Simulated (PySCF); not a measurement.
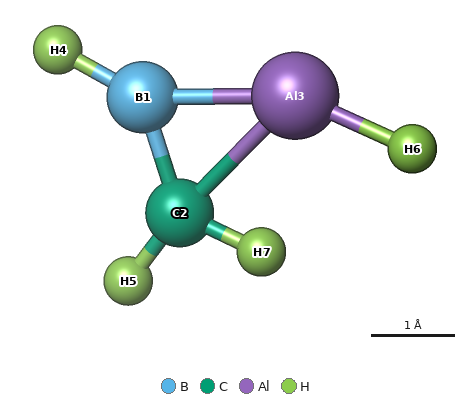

*The structure as given in the input (ball-and-stick view, seen at a tilt; atoms are numbered from 1 in the order of the input). Sticks mark near contacts.*

Bond lengths as drawn: Al–B 1.97 Å, Al–C 2.16 Å, Al–H 1.60 Å, B–C 1.48 Å, B–H 1.21 Å and C–H 1.11 to 1.13 Å.

# Run report: CH4AlB, geometry relaxation

- system: CH4AlB
- method: RKS PBE0-D4/def2-TZVP, density fitting (PySCF 2.14.0)

What the program printed:
```
relax step 1: E = -8368.650860 eV, largest force component 0.5181 eV/A
relax step 2: E = -8368.677988 eV, largest force component 0.2723 eV/A
relax step 3: E = -8368.680328 eV, largest force component 0.0163 eV/A
relax step 4: E = -8368.680362 eV, largest force component 0.0105 eV/A
relax step 5: E = -8368.680372 eV, largest force component 0.0021 eV/A
```

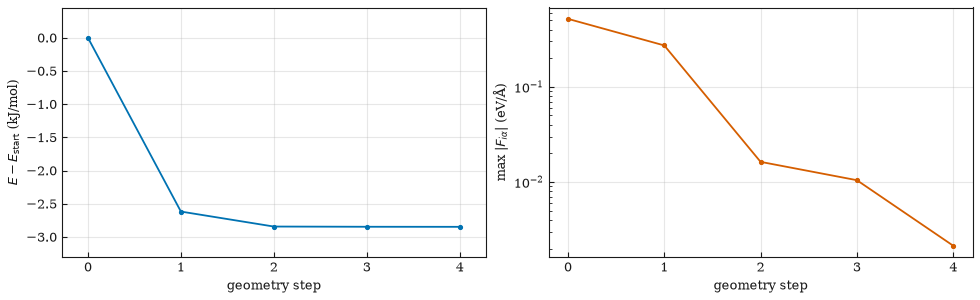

*Progress of the relaxation, step by step (the first geometry is step 0 here and step 1 in the log).*

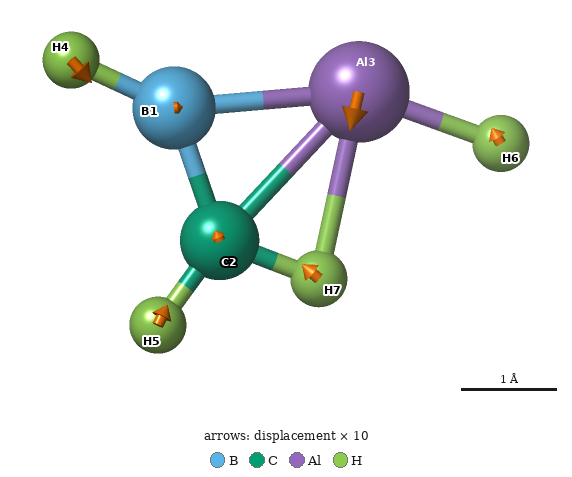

*The starting structure with the displacements as orange arrows, magnified 10 times (ball-and-stick view, seen at a tilt). The two geometries are laid on each other by the best rigid fit.*

Al3 moves most after the best rigid fit: 0.042 Å. By element the largest moves are Al 0.042 Å, H 0.033 Å, C 0.012 Å, B 0.010 Å. Among the contacts that change: Al3–H7 2.012 → 1.959 Å, C2–Al3 2.156 → 2.115 Å, B1–H4 1.206 → 1.184 Å, B1–Al3 1.975 → 1.953 Å. Among the angles that change: B1–Al3–H6 155.3° → 158.5°, C2–Al3–H6 113.7° → 116.6°, H6–Al3–H7 82.6° → 85.1°. After 4 geometry steps the energy has fallen by 2.85 kJ/mol. Largest force component: 0.52 eV/Å at the start, 0.0021 eV/Å at the end. (Atoms are counted from 1 in the order of the input.)

```
Total energy -8368.680372 eV, <S^2> 0.0000
```

Trajectory as extended XYZ (Å, eV, eV/Å), 5 frames, from step=1 to step=5:
```
7
Properties=species:S:1:pos:R:3:forces:R:3 step=1 energy=-8368.65086
B    -0.0760   -0.8096   -0.4901   -0.2637   0.0099   0.0837
C    -1.2046   -0.0703    0.1088   -0.0453  -0.0627  -0.0225
Al    0.6412    1.0048   -0.1836   -0.2815   0.0067   0.1053
H     0.0668   -1.9408   -0.8827   -0.0839   0.4943   0.1823
H    -2.2048   -0.5063    0.3053    0.5181   0.2308  -0.0940
H     0.5826    2.5333    0.3022    0.0491  -0.2149  -0.0860
H    -1.2679    1.0032    0.4531    0.1072  -0.4639  -0.1688
7
Properties=species:S:1:pos:R:3:forces:R:3 step=2 energy=-8368.67799
B    -0.0766   -0.8009   -0.4890   -0.0682   0.2361   0.0967
C    -1.2048   -0.0791    0.1046    0.2723  -0.0494  -0.1066
Al    0.6058    1.0075   -0.1661   -0.0533  -0.1838  -0.0434
H     0.0559   -1.9070   -0.8696    0.0149  -0.1581  -0.0521
H    -2.1872   -0.5029    0.3009   -0.0805  -0.0110   0.0235
H     0.5978    2.5189    0.2894   -0.0070   0.0867   0.0320
H    -1.2539    0.9789    0.4424   -0.0783   0.0796   0.0500
7
Properties=species:S:1:pos:R:3:forces:R:3 step=3 energy=-8368.68033
B    -0.0805   -0.8038   -0.4876    0.0144  -0.0031  -0.0086
C    -1.1988   -0.0720    0.1050    0.0036  -0.0048  -0.0015
Al    0.6067    0.9982   -0.1747   -0.0060   0.0115   0.0083
H     0.0394   -1.9193   -0.8657   -0.0055   0.0041   0.0036
H    -2.1849   -0.4913    0.3057   -0.0104  -0.0053   0.0021
H     0.6095    2.5170    0.2841   -0.0030  -0.0163  -0.0053
H    -1.2551    0.9874    0.4456    0.0069   0.0140   0.0014
7
Properties=species:S:1:pos:R:3:forces:R:3 step=4 energy=-8368.68036
B    -0.0796   -0.8034   -0.4895    0.0049  -0.0021   0.0005
C    -1.1973   -0.0716    0.1047   -0.0105   0.0035   0.0021
Al    0.6062    0.9980   -0.1723    0.0000  -0.0074  -0.0046
H     0.0383   -1.9198   -0.8658   -0.0012   0.0048   0.0014
H    -2.1840   -0.4903    0.3068    0.0051   0.0021  -0.0003
H     0.6046    2.5153    0.2849    0.0025   0.0075   0.0028
H    -1.2530    0.9893    0.4432   -0.0009  -0.0082  -0.0019
7
Properties=species:S:1:pos:R:3:forces:R:3 step=5 energy=-8368.68037
B    -0.0794   -0.8032   -0.4890   -0.0019   0.0020   0.0007
C    -1.1981   -0.0719    0.1046    0.0006   0.0009  -0.0001
Al    0.6051    0.9987   -0.1732    0.0018  -0.0001   0.0000
H     0.0381   -1.9192   -0.8656    0.0002  -0.0004  -0.0001
H    -2.1845   -0.4910    0.3064    0.0014   0.0009   0.0000
H     0.6073    2.5164    0.2848   -0.0009  -0.0011  -0.0003
H    -1.2540    0.9886    0.4439   -0.0012  -0.0021  -0.0002
```

The run was set up as follows.

Input:
```python
import json, numpy as np
from pyscf import gto, scf, dft, mp, cc
EV, BOHR = 27.211386245988, 0.529177210903
mol = gto.M(atom="""
B -0.075978 -0.809569 -0.490126
C -1.204631 -0.070296 0.108751
Al 0.641188 1.004836 -0.183582
H 0.066797 -1.940752 -0.882731
H -2.204760 -0.506286 0.305292
H 0.582600 2.533276 0.302171
H -1.267859 1.003192 0.453075
""", basis="def2-tzvp", charge=0, spin=0, max_memory=4335, verbose=0)
def mean_field(mol, dm=None):
    mf = dft.RKS(mol, xc="pbe0").density_fit()
    mf.conv_tol = 1e-9; mf.grids.level = 4
    mf.kernel(dm0=dm)
    if not mf.converged: mf = mf.newton().run(mf.mo_coeff, mf.mo_occ)
    assert mf.converged
    return mf
def d4(mol):
    from pyscf.dispersion.dftd4 import DFTD4Dispersion
    real = gto.M(atom=[(mol.atom_pure_symbol(i), mol.atom_coord(i)) for i in range(7)], unit='B', charge=mol.charge, spin=None, basis='def2-svp', verbose=0)
    r = DFTD4Dispersion(real, xc="pbe0", atm=True).get_dispersion(grad=True); return r["energy"], r["gradient"]
def energy_and_gradient(mol, dm=None):
    mf = mean_field(mol, dm); e, g = d4(mol)
    return mf, (mf.e_tot + e) * EV, (mf.nuc_grad_method().kernel()[:7] + g) * EV / BOHR
out = {}
# rational-function steps on a BFGS-updated Hessian; the first Hessian (eV/A^2) comes from GFN2-xTB
H = np.load("h0.npy"); x = mol.atom_coords(unit="A").ravel(); dm = old = None; trust = 0.2; steps = []
for it in range(90):
    mol.set_geom_(x.reshape(-1, 3), unit="A"); mf, e, g = energy_and_gradient(mol, dm); g = g.ravel(); dm = mf.make_rdm1()
    print(f"relax step {it + 1}: E = {e:.6f} eV, largest force component {abs(g).max():.4f} eV/A", flush=True); steps.append([e, x.reshape(-1, 3).tolist(), (-g).reshape(-1, 3).tolist()])
    if abs(g).max() < 0.008: out['converged'] = True; break
    if old is not None:
        s, z = x - old[0], g - old[1]
        if s @ z > 1e-8: H = H + np.outer(z, z) / (s @ z) - np.outer(H @ s, H @ s) / (s @ H @ s)
        trust = max(0.03, trust / 2) if e > old[2] + 1e-4 else min(0.35, trust * 1.3)
    w, V = np.linalg.eigh(H); w = np.maximum(abs(w), 0.08); f = V.T @ g; M = np.diag(np.append(w, 0.0)); M[-1, :-1] = M[:-1, -1] = f
    dx = V @ (-f / (w - np.linalg.eigvalsh(M)[0])); big = np.linalg.norm(dx.reshape(-1, 3), axis=1).max(); dx *= min(1, trust / big)
    old = (x, g, e); x = x + dx
out.update(energy=e, forces=steps[-1][2], positions=steps[-1][1], steps=steps)
out['s2'] = mf.spin_square()[0]; out['nelec'] = mol.nelec
print(f"Total energy {out['energy']:.6f} eV, <S^2> {out['s2']:.4f}")
json.dump(out, open("out.json", "w"), default=float)
```

Command:
```bash
OMP_NUM_THREADS=2 python run.py
```

Summary:

| quantity | value |
| --- | --- |
| outcome | converged |
| total energy | −8368.6804 eV |
| largest force (length of the vector) at the end | 0.003 eV/Å |
| hardware | 2 threads of AMD EPYC, 23 GiB of memory available, shared host |
| wall time | 31 s (CPU time 58 s) |
| peak memory | 1.2 GiB |
